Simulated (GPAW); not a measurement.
# 1T-CrSTe monolayer: dipole along the normal against field, fitted and tested on a withheld row

System: 1T-CrSTe monolayer, 1 Te, 1 Cr and 1 S in the cell. Cell as run: a = 3.467, b = 3.467, c = 21.091 Å, angles 90.0, 90.0, 120.0°, 3 atoms. From the study “1T-CrSTe monolayer in an electric field”.

Method: GPAW, PAW setups; layer in a repeated cell with vacuum, relaxation of atoms and in-plane cell; induced dipole against applied field (GPAW 26.7.0). Settings shared by all rows: cutoff 400 eV. The relaxation of atoms and cell ran in a fully periodic cell without the dipole layer, so the atoms of this polar layer felt a small spurious field. One magnetic start was tried; another order may lie lower. The layer's cell and atoms come from the relaxation; spin-orbit coupling and temperature are left out.

Results; the value marked ? is withheld:

| field (V/Å) | dipole along the normal (e·Å) |
| --- | --- |
| -0.2 | ? |
| -0.1 | -0.0813 |
| -0.05 | -0.0657 |
| 0 | -0.0502 |
| 0.05 | -0.0343 |
| 0.1 | -0.0186 |
| 0.2 | 0.0128 |
| 0.3 | 0.0442 |

What dipole along the normal should the row at field = -0.2 V/Å hold? Fit a suitable law to the other rows.

**Law.** In a weak field the induced dipole is proportional to the field, so the points should lie on a straight line whose intercept is the permanent dipole. In symbols, p = c0 + c1 F, with dipole along the normal in e·Å.

**Fit.** Least squares on 7 rows: the means are 0.0714286 for F and -0.0275857 for the value; the sums about the means are Sxx = 0.119286 and Sxy = 0.0374529. So c1 = Sxy/Sxx = 0.313976 and c0 = -0.0275857 − c1 × 0.0714286 = -0.050013.

| field (V/Å) | computed | fit | computed − fit |
| --- | --- | --- | --- |
| -0.1 | -0.0813 | -0.08141 | 0.00011 |
| -0.05 | -0.0657 | -0.06571 | 0.00001 |
| 0 | -0.0502 | -0.05001 | -0.00019 |
| 0.05 | -0.0343 | -0.03431 | 0.00001 |
| 0.1 | -0.0186 | -0.01862 | 0.00002 |
| 0.2 | 0.0128 | 0.01278 | 0.00002 |
| 0.3 | 0.0442 | 0.04418 | 0.00002 |

The slope, 0.314 e Å²/V, is the response of the cell; times 14.40 eV Å it is a polarisability volume α of 4.52 Å³. Over the cell's area of 10.41 Å², 4πα/A = 5.46 Å, which in a slab model is d (1 − 1/ε).

**Prediction.** At field = -0.2 V/Å the law predicts -0.11281 e·Å. The computed value is -0.1126 e·Å, 0.00021 above the prediction (0.2 % of it). The row lies beyond the fitted rows, so this is an extrapolation. The miss is 2.5 times the rms residual of the fit, 0.00008.

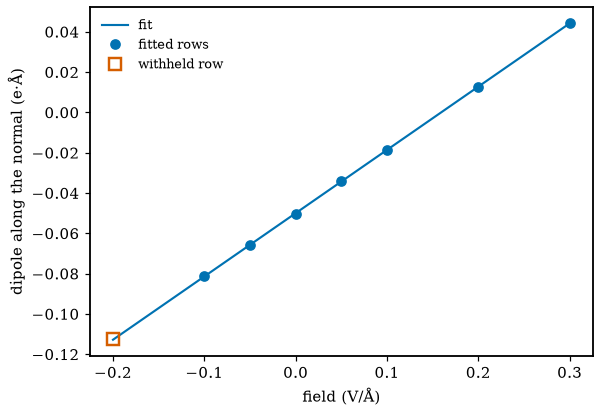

The rows, the fitted law and the withheld row.

Measured cost of this study's runs, whether or not they are used above (GPAW, whole script, PBE, spin-polarised, CrTeS, 3 atoms, k-mesh 9×9, cutoff 400 eV): 8 runs, 15 to 44 s each, on 1 thread of AMD EPYC 9B45 (Zen 5), shared host.

[Hosts, paths, dates, database ids (printed as entryN), source tags and the programs' standing remarks are cut or masked in the printed files.]
